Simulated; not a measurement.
# Calculations on SiCl$_{4}$F

### Relaxation

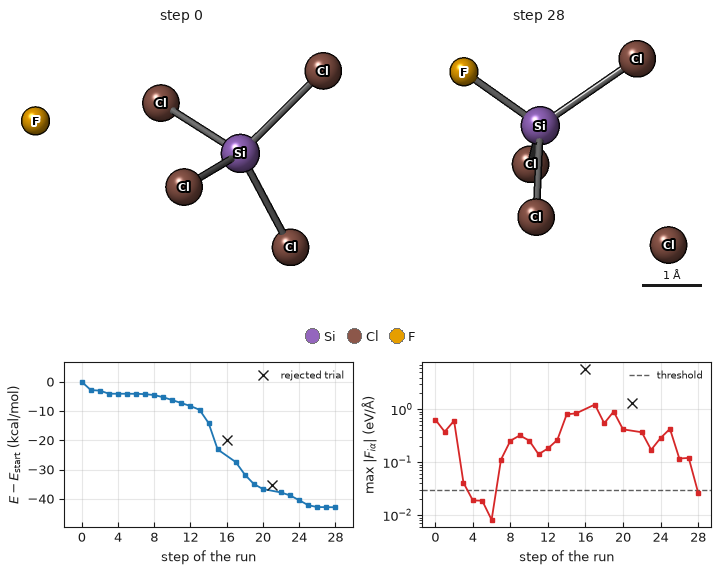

First and last geometry of a relaxation of SiCl$_{4}$F (multiplicity 2), with the history of the run. A ball-and-stick model, seen from a free direction.

The run was meant to prepare an end point of a later path (reaction) calculation, from a guessed geometry; whether the relaxed structure still is that end point isn't judged here.

The calculation used UKS PBE-D4/def2-SVP. Settings: collinear spin; force threshold 0.03 eV/Å; at most 50 steps.

> Did the run converge, and what did it change?

It converged. The energy falls by 42.9 kcal/mol in 26 accepted moves (28 points after the start). Largest force component: 0.64 eV/Å at the start, 0.027 eV/Å at the end. The line search rejected the trial steps at points 16, 21 of the run, counted from 0. The forces were under the threshold at step 4 (counted from 0), but the run went on from there. The atom that moves furthest after the best rigid fit is the F atom (1.52 Å). By element the largest moves are F 1.52 Å, Si 1.13 Å, Cl 1.11 Å. Among the contacts that change: F–Si 3.558 → 1.618 Å, Cl–Si 2.046 → 3.411 Å, Cl–Cl 3.350 → 2.760 Å, Cl–Si 2.113 → 2.081 Å. New bonds form, among them: F–Si (3.56 → 1.62 Å). Bonds break, among them: Cl–Si (2.05 → 3.41 Å). Among the angles between lasting bonds that change: Cl–Si–Cl 107.3° → 110.7°, Cl–Si–Cl 110.7° → 112.9°.

```csv
step,"E − E(0), kcal/mol","largest force component, eV/Å",note
0,0.00,0.6401,
1,-2.83,0.3773,
2,-3.01,0.6081,
3,-4.07,0.0410,
4,-4.08,0.0190,
5,-4.08,0.0187,
6,-4.10,0.0082,
7,-4.22,0.1123,
8,-4.53,0.2548,
9,-5.27,0.3211,
10,-6.26,0.2570,
11,-7.27,0.1415,
12,-8.28,0.1823,
13,-9.56,0.2640,
14,-14.08,0.8048,
15,-23.10,0.8392,
16,-19.72,5.7237,rejected
17,-27.43,1.2333,
18,-31.72,0.5445,
19,-34.94,0.9082,
20,-36.65,0.4186,
21,-35.39,1.3038,rejected
22,-37.82,0.3688,
23,-38.83,0.1717,
24,-40.47,0.2869,
25,-42.17,0.4273,
26,-42.82,0.1174,
27,-42.84,0.1207,
28,-42.88,0.0267,
```

Limits of the set-up: the start holds two separate molecules, 2.7 Å apart at their closest, whose relative position is a soft coordinate.

### Relaxation

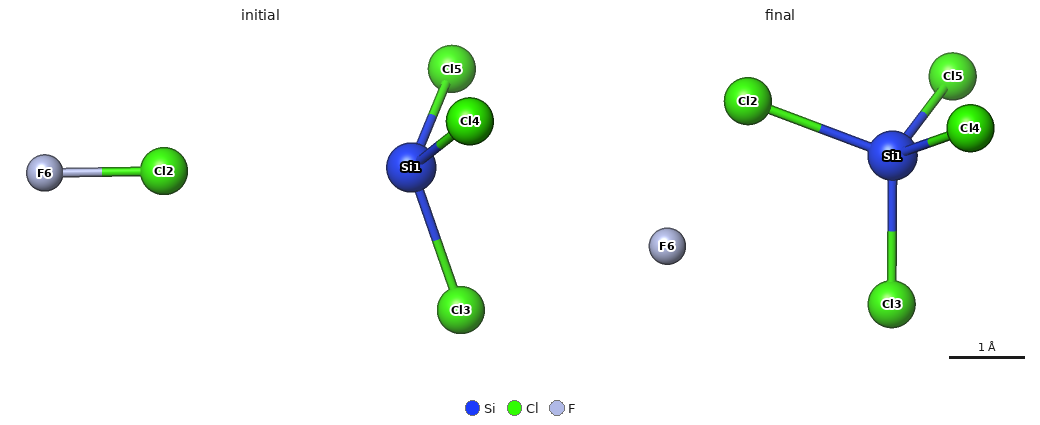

The structure of SiCl4F (multiplicity 2) before (left) and after (right) a relaxation, at one scale.

Style: ball-and-stick. Shown at a tilt.

The run was meant to prepare an end point of a later path (reaction) calculation, from a guessed geometry; whether the relaxed structure still is that end point isn't judged here.

The calculation used an electronic-structure code, UKS PBE-D4/def2-SVP. Settings: collinear spin; force threshold 0.03 eV/Å; at most 50 steps.

Question: Summarise the run.

Answer: The largest move after the best rigid fit is that of F6, 1.72 Å. By element the largest moves are F 1.72 Å, Cl 1.28 Å, Si 0.55 Å. Some distances before and after: Si1–Cl2 3.319 → 2.090 Å, Cl2–F6 1.600 → 2.246 Å, Si1–Cl3 2.071 → 2.033 Å, Si1–Cl4 2.071 → 2.047 Å. New bonds form, among them: Si1–Cl2 (3.32 → 2.09 Å). Bonds break, among them: Cl2–F6 (1.60 → 2.25 Å). The energy falls by 2.094 eV in 16 accepted moves (18 points after the start). The largest force component goes from 3.2 to 0.0089 eV/Å. The line search rejected the trial steps at points 15, 17 of the run, counted from 0.

Limits of the set-up: the start holds two separate molecules, 3.3 Å apart at their closest, whose relative position is a soft coordinate.

### Path

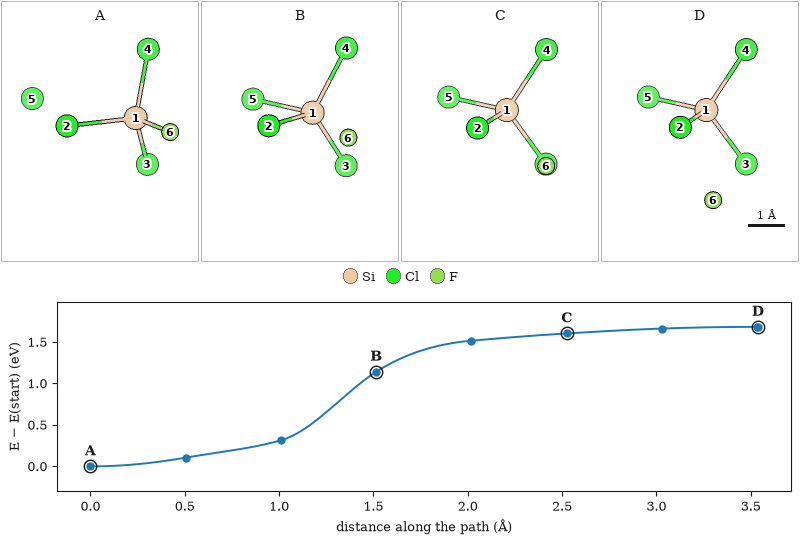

A nudged-elastic-band calculation for SiCl4F (multiplicity 2), made up at the start of SiCl₃F and Cl. Images are numbered from 0 (start) to 8 (end). Frames A to D are images 0, 3, 5, 8. Style: ball-and-stick. Shown at a tilt.

Theory: UKS PBE-D4/def2-SVP. Run with 7 movable images; climbing image; force threshold 0.03 eV/Å; iteration limit 60; starting path through a guess of the saddle point.

**Describe the mechanism and the energy profile.**

No barrier shows: the energy is highest at the end, and the end lies 1.68 eV above the start. Breaking: Si1–F6 (1.62 → 3.25 Å). Forming: Si1–Cl5 (3.41 → 2.05 Å). The band converged in 24 iterations. The largest component of the band force went from 8.9 to 0.0078 eV/Å.

Limits of the set-up: the start holds two separate molecules, 2.8 Å apart at their closest, whose relative position is a soft coordinate.

Cost: 4.1 min on 4 threads of Intel(R) Xeon(R) Platinum 8375C CPU @ 2.90GHz (Ice Lake), with other jobs on the host, peak memory 0.26 GiB.
